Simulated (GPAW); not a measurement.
# Electron transmission: ethenedithiol between two Pt chains

The transmission of ethenedithiol between two Pt chains, at zero bias (PBE in GPAW, DZP basis). The grey steps count the channels that the perfect lead has open at each energy, the most that could pass. The atoms stand where they were built, without relaxation. Spin–orbit coupling is left out. Both spins are treated alike.

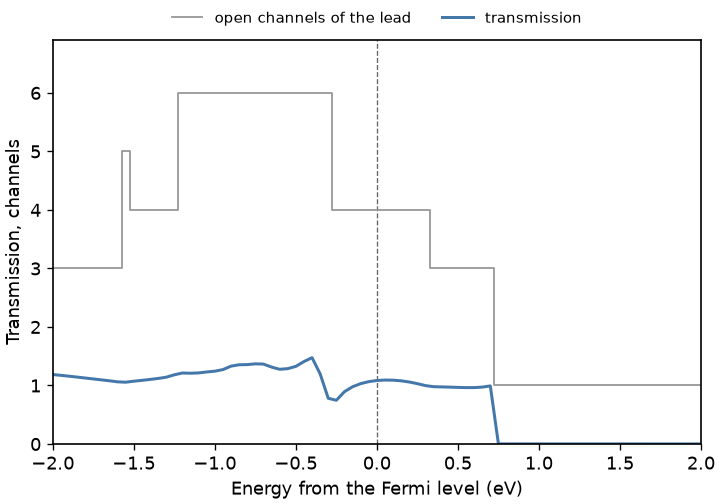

At the Fermi level the lead offers four channels for each spin, of which 1.08 get through. That makes a conductance of 1.08 G₀ (G₀ = 2e²/h). The leads are straight, evenly spaced chains, which a free chain of such atoms needn't be. Semilocal functionals put molecular levels too close to the Fermi level, which as a rule makes such conductances too large.

Unless a measurement is named, the values are calculated.

Cost of the run (GPAW, transmission, PBE, LCAO, HPt7CS, 20 atoms, k-mesh 1×1×2, basis dzp, transverse mesh 1×1): 3.4 min of wall time on 1 thread of Intel Xeon Platinum 8488C (Sapphire Rapids), shared host.
